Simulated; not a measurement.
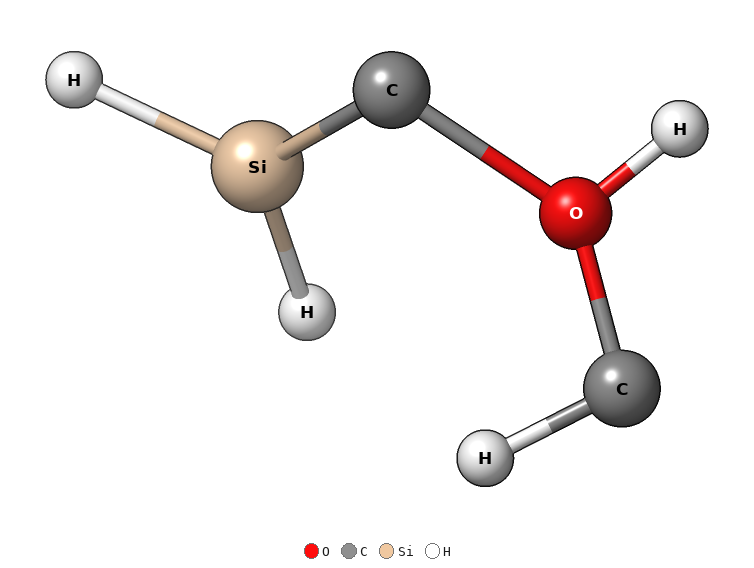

The computed structure is the end point of a PBE0-D4/def2-TZVP optimisation. No frequency run is at hand to confirm it as a minimum. Properties computed with RKS PBE0-D4/def2-TZVP.

Predict the main results.

The species is C2H4OSi.
- dipole moment: 1.75 D
- dispersion correction: −12.9 kJ/mol

Time and hardware: the PBE0-D4/def2-TZVP run behind this (8 atoms in its input) took 29 s on 2 threads of Arm Neoverse V2. The host was shared, and the program was a development build.
